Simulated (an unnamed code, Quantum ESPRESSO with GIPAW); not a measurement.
# ¹⁷O MAS NMR of Na₄Si₄P₂O₁₅ glass, calculated

Phosphosilicate glass of composition Na₄Si₄P₂O₁₅, as a cell of 25 atoms that classical molecular dynamics quenched from the melt and PBE relaxed. GIPAW shieldings (PBE, Quantum ESPRESSO) of its 15 O atoms became shifts by a line fitted to 7 measured values of crystals (zero: liquid water), with a scatter of 5.0 ppm, and field gradients by the unnamed code gave the quadrupolar shapes. The spectrum is drawn for fast spinning at 14.1 T, each atom's line broadened by 8 ppm. The legend counts the atoms of each kind.

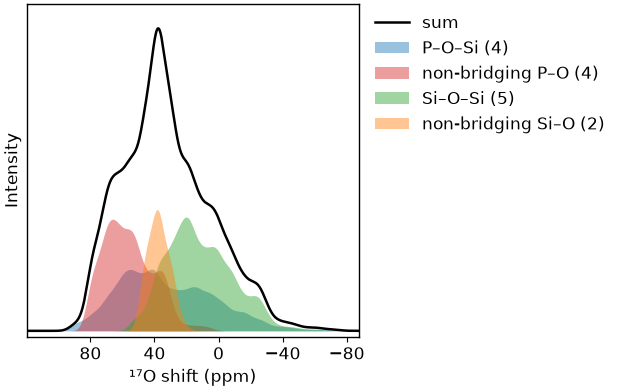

On average the isotropic shift is 84.7 ppm for P–O–Si, 83.5 ppm for non-bridging P–O, 46.9 ppm for Si–O–Si and 45.9 ppm for non-bridging Si–O. No two atoms of a glass have quite the same surroundings, which spreads their shifts into a band. Its humps here come from there being just 15 atoms. At 14.1 T the second-order quadrupolar effect moves the lines to the right of these isotropic shifts, by 34 ppm on average, and gives them a tail; both fall with the square of the field. Computed so, ¹⁷O couplings come out about 10 to 20 % above those measured in silica. The cell is small and was quenched fast, so it shows how the kinds of atom differ, not how many of each a real glass holds.

Wall times in the study that this comes from, which may hold more runs than are used here (PBE, Na4Si4P2O15, 25 atoms, k-mesh 2×2×2), on shared hosts:

| program | run | cutoff | hardware | wall time |
| --- | --- | --- | --- | --- |
| unnamed code | cell relaxation | 420 eV | 4 threads of Arm Neoverse V2 | 1.8 min |
| unnamed code | SCF and fields at the nuclei | 420 eV | 4 threads of Arm Neoverse V2 | 7 s |

Each time is that of one step. Some steps read the files of earlier runs, which need not all be listed here.

[This study's Quantum ESPRESSO runs used a patched development version (8.0dev).]
